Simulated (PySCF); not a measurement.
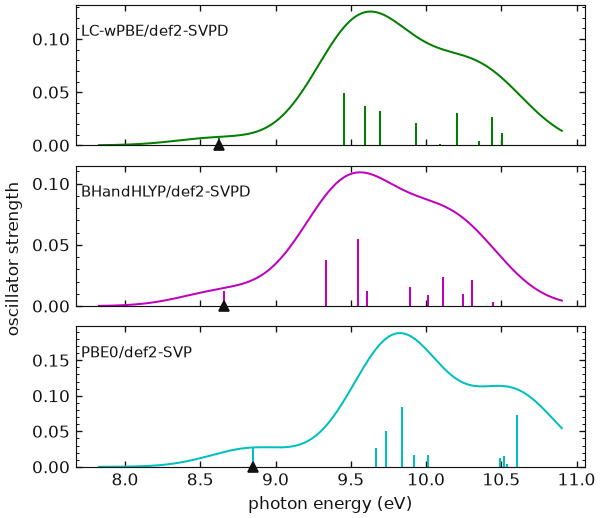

Vertical TDDFT spectra of C₃H₆F₂O₂, SMILES COCOC(F)F at one geometry and several levels (PySCF, at a PBE0-D3(BJ)/def2-SVP geometry (no frequency check)); sticks with Gaussians of 1/e half-width 0.40 eV, the triangle marks S1, which has the same leading orbital pair at all these levels. Only the lowest states were computed, so the high end is incomplete.

**Order the levels by their S1 energy.**

From lowest to highest: LC-wPBE/def2-SVPD 8.63 eV, BHandHLYP/def2-SVPD 8.66 eV, PBE0/def2-SVP 8.85 eV; a spread of 0.22 eV.

Limits of at least one run: core orbitals are frozen in the response; def2-SVP has no diffuse functions, so states with Rydberg character are missing or too high; one conformer of a flexible molecule; states above the negative HOMO energy depend on the basis.

Wall-clock times with 13 atoms in the input: TDDFT PBE0/def2-SVP, 14 s; TDDFT BHandHLYP/def2-SVPD, 2.3 min; TDDFT LC-wPBE/def2-SVPD, 3.4 min. They ran on one thread of Arm Neoverse V2. Each time covers all that its run computed. The hosts were shared, so the times are rough.
